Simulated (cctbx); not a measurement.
# Bonding in the diffraction of HgS

HgS (space group F4̄3m, No. 216); a = 6.012 Å. Static structure factors of the conventional cell, from a density by PBE in GPAW (a 450 eV cutoff and 6 × 6 × 6 k-points), are set against those of free spherical atoms at the same places. The cell and the atoms were relaxed with PBE first. The right panel gives the relative changes of the structure factors for X-rays and for electrons, without the weakest reflections.

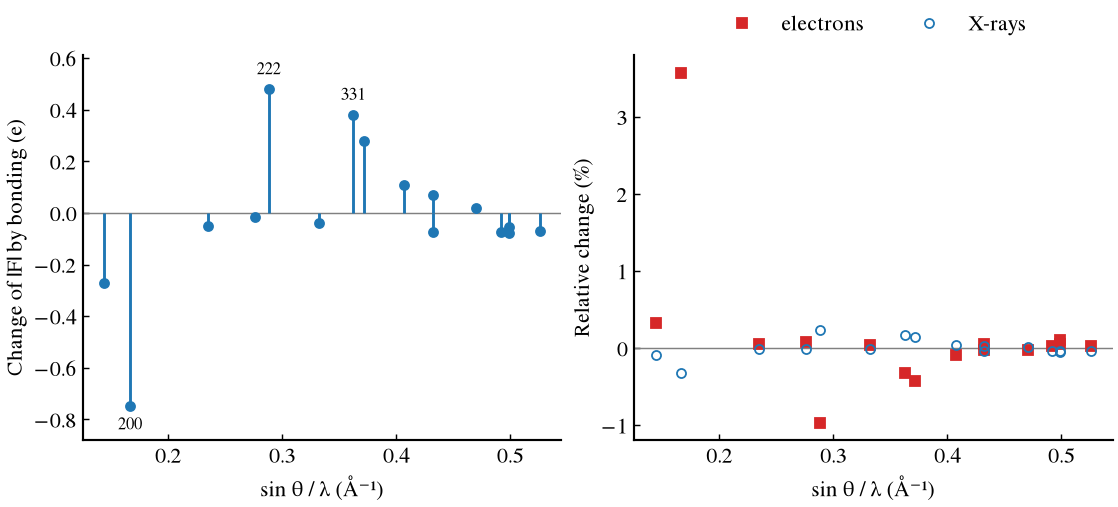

Among the reflections shown the largest change is on 200: |F| goes from 234.99 to 234.24 e, a change of −0.3 %. Electrons feel the nuclei and the electrons together, and at low angles the two nearly cancel, so the same change of density weighs more: for electrons the structure factor of 200 changes by 3.6 %, for X-rays by −0.3 %.

```
reflection  d (Å)  free atoms (e)  crystal (e)  change (e)
       111  3.471          295.12       294.85      −0.272
       200  3.006          234.99       234.24      −0.749
       220  2.126          301.64       301.60      −0.050
       311  1.813          250.64       250.63      −0.014
       222  1.736          207.07       207.55       0.480
       400  1.503          265.40       265.37      −0.037
       331  1.379          225.28       225.66       0.381
       420  1.344          187.83       188.11       0.277
```

Unless a measurement is named, the values are calculated.

Wall times in the study that this comes from, which may hold more runs than are used here (HgS), on shared hosts:

| program | run | level | atoms | k-mesh | cutoff | hardware | wall time |
| --- | --- | --- | --- | --- | --- | --- | --- |
| GPAW | SCF and density | PBE | 2 | 6×6×6 | 450 eV | 4 MPI ranks of Arm Neoverse V1 | 5.8 s |
| cctbx | structure factors | – | – | – | – | 1 thread of Arm Neoverse V1 | 0.3 s |

Each time is that of one step. Some steps read the files of earlier runs, which need not all be listed here.
